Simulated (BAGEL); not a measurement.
# CH2GeN (SMILES N#[C][GeH2]): ROHF/6-31G(d) (density fitting with qzvpp-jkfit, spherical functions)

What is the energy change on altering one bond length of CH2GeN at ROHF/6-31G* (density fitting with qzvpp-jkfit, spherical functions)? 

Program for the calculation: BAGEL 1.2.2.

3 further runs of the same task are left out: 3 that didn't finish. Runs told in other sessions of the task aren't counted.

### Step 1. The structure to begin with

The species is CH2GeN (5 atoms), meant as a doublet with charge 0. As SMILES, `N#[C][GeH2]`. The coordinates come from a PBE0-D4/def2-TZVP relaxation.

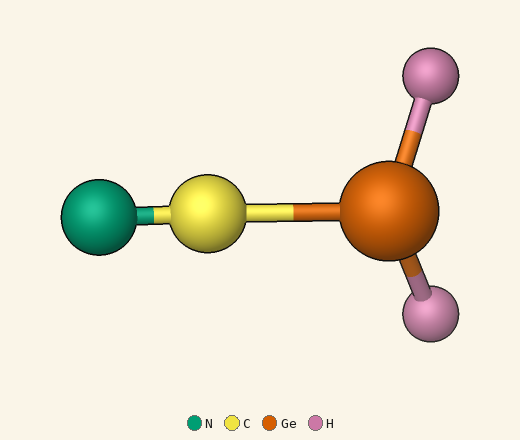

The structure, seen from a chosen angle (nitrogen teal, carbon yellow, germanium orange, hydrogen pink).

### Step 2. The energy at ROHF/6-31G(d) (density fitting with qzvpp-jkfit, spherical functions)

job.json

```json
{ "bagel": [

{
  "title": "molecule",
  "basis": "6-31gs.json",
  "df_basis": "qzvpp-jkfit",
  "angstrom": true,
  "geometry": [
    { "atom": "N", "xyz": [    1.590700,   -1.029300,    1.293200 ] },
    { "atom": "C", "xyz": [    0.838400,   -0.535900,    0.570400 ] },
    { "atom": "Ge", "xyz": [   -0.315900,    0.241400,   -0.740100 ] },
    { "atom": "H", "xyz": [   -1.658900,   -0.498000,   -0.695900 ] },
    { "atom": "H", "xyz": [   -0.404300,    1.748400,   -0.468900 ] }
  ]
},
{ "title": "rohf", "nopen": 1 },
{ "title": "print", "file": "orbitals.molden", "orbitals": true }

]}
```

The basis set 6-31G* is read from a file made from the Basis Set Exchange's data (not shown).

The run is started by

```bash
$ BAGEL_NUM_THREADS=1 BAGEL job.json > job.out
```

Log:

```text
* using 1 threads per process

  ===============================================================
  ===============================================================

  *** Geometry ***

  { "atom" : "N", "xyz" : [      3.005987,     -1.945095,      2.443794 ] },
  { "atom" : "C", "xyz" : [      1.584346,     -1.012704,      1.077900 ] },
  { "atom" : "Ge", "xyz" : [     -0.596964,      0.456180,     -1.398586 ] },
  { "atom" : "H", "xyz" : [     -3.134867,     -0.941084,     -1.315060 ] },
  { "atom" : "H", "xyz" : [     -0.764016,      3.303997,     -0.886093 ] },

  Number of auxiliary basis functions:      454

  Since a DF basis is specified, we compute 2- and 3-index integrals:
    o Being stored without compression. Storage requirement is 0.015 GB

  Number of basis functions:       64
  Number of electrons      :       47

    * METHOD: MOLECULE                             0.16

  *** Open-shell HF ***

  === Nuclear Repulsion ===
   137.5848711912

      * DIIS with orbital gradients will be used.

  === ROHF iteration (6-31gs.json) ===
      0      -2168.29986784          0.04576262           0.07
      1      -2168.37825100          0.04465530           0.07
      2      -2168.40102309          0.04121805           0.07
      3      -2168.51001854          0.00246679           0.07
      4      -2168.51111359          0.00097824           0.07
      5      -2168.51140292          0.00032226           0.07
      6      -2168.51147212          0.00013444           0.07
      7      -2168.51149104          0.00005399           0.07
      8      -2168.51149601          0.00001113           0.07
      9      -2168.51150091          0.00000683           0.08
     10      -2168.51150108          0.00000291           0.08
     11      -2168.51150122          0.00000064           0.07
     12      -2168.51150129          0.00000032           0.07
     13      -2168.51150129          0.00000016           0.07
     14      -2168.51150129          0.00000007           0.08
     15      -2168.51150129          0.00000003           0.08
     16      -2168.51150129          0.00000002           0.08
     17      -2168.51150129          0.00000001           0.07
     18      -2168.51150129          0.00000000           0.07
    * SCF iteration converged.

    * S^2 (ROHF) is 0.7500

    * Permanent dipole moment:
           (    0.982771,    -0.651683,     1.014925) a.u.

    * METHOD: ROHF                                 1.55

    * METHOD: PRINT                                0.01

  ===============================================================
```

Run time: 1.9 s. Hardware: 1 thread of Arm Neoverse V2, shared host.

### Step 3. The distorted shape

job.json

```json
{ "bagel": [

{
  "title": "molecule",
  "basis": "6-31gs.json",
  "df_basis": "qzvpp-jkfit",
  "angstrom": "true",
  "geometry": [
    { "atom": "N", "xyz": [    2.262210,   -0.659595,    1.271100 ] },
    { "atom": "C", "xyz": [    1.509910,   -0.166195,    0.548300 ] },
    { "atom": "Ge", "xyz": [    0.355610,    0.611105,   -0.762200 ] },
    { "atom": "H", "xyz": [   -1.658900,   -0.498000,   -0.695900 ] },
    { "atom": "H", "xyz": [    0.267210,    2.118105,   -0.491000 ] }
  ]
},
{
  "title": "rohf",
  "nopen": 1
},
{
  "title": "print",
  "file": "orbitals.molden",
  "orbitals": "true"
}

]}
```

The basis set 6-31G* is read from a file made from the Basis Set Exchange's data (not shown).

The run is started by

```bash
$ BAGEL_NUM_THREADS=1 BAGEL job.json > job.out
```

Log:

```text
* using 1 threads per process

  ===============================================================
  ===============================================================

  *** Geometry ***

  { "atom" : "N", "xyz" : [      4.274957,     -1.246454,      2.402031 ] },
  { "atom" : "C", "xyz" : [      2.853316,     -0.314063,      1.036137 ] },
  { "atom" : "Ge", "xyz" : [      0.672006,      1.154821,     -1.440349 ] },
  { "atom" : "H", "xyz" : [     -3.134867,     -0.941084,     -1.315060 ] },
  { "atom" : "H", "xyz" : [      0.504954,      4.002638,     -0.927856 ] },

  Number of auxiliary basis functions:      454

  Since a DF basis is specified, we compute 2- and 3-index integrals:
    o Being stored without compression. Storage requirement is 0.015 GB

  Number of basis functions:       64
  Number of electrons      :       47

    * METHOD: MOLECULE                             0.16

  *** Open-shell HF ***

  === Nuclear Repulsion ===
   133.5375712644

      * DIIS with orbital gradients will be used.

  === ROHF iteration (6-31gs.json) ===
      0      -2168.22391590          0.04583776           0.07
      1      -2168.29347008          0.04528848           0.07
      2      -2168.31288875          0.04257850           0.07
      3      -2168.42854361          0.00247322           0.07
      4      -2168.42978036          0.00105040           0.07
      5      -2168.43023895          0.00046151           0.07
      6      -2168.43042197          0.00027364           0.07
      7      -2168.43050385          0.00016263           0.07
      8      -2168.43053068          0.00004802           0.07
      9      -2168.43057108          0.00002119           0.07
     10      -2168.43057713          0.00001511           0.07
     11      -2168.43057770          0.00000777           0.07
     12      -2168.43057725          0.00000339           0.07
     13      -2168.43057757          0.00000127           0.07
     14      -2168.43057753          0.00000046           0.07
     15      -2168.43057761          0.00000026           0.07
     16      -2168.43057762          0.00000013           0.07
     17      -2168.43057763          0.00000006           0.07
     18      -2168.43057764          0.00000003           0.07
     19      -2168.43057764          0.00000002           0.07
     20      -2168.43057764          0.00000001           0.07
    * SCF iteration converged.

    * S^2 (ROHF) is 0.7500

    * Permanent dipole moment:
           (    0.443817,    -0.896660,     0.936525) a.u.

    * METHOD: ROHF                                 1.65

    * METHOD: PRINT                                0.01

  ===============================================================
```

Wall time 1.9 s (1 thread of Arm Neoverse V2, shared host).

### Step 4. What came out

At ROHF/6-31G* (density fitting with qzvpp-jkfit, spherical functions):

| quantity | value |
| --- | --- |
| first shape: total energy | -2168.51150 Eh |
| first shape: dipole moment | 3.95 D |
| first shape: ⟨S²⟩ | 0.750 |
| distorted shape: total energy | -2168.43058 Eh |
| distorted shape: dipole moment | 3.48 D |
| distorted shape: ⟨S²⟩ | 0.750 |
| energy change with the Ge3–H4 bond stretched from 1.534 to 2.301 Å | 2.202 eV |

With the Ge3–H4 bond stretched from 1.534 to 2.301 Å the energy rises by 2.20 eV (51 kcal/mol). The first shape isn't relaxed at this level, so the change isn't measured from a minimum.
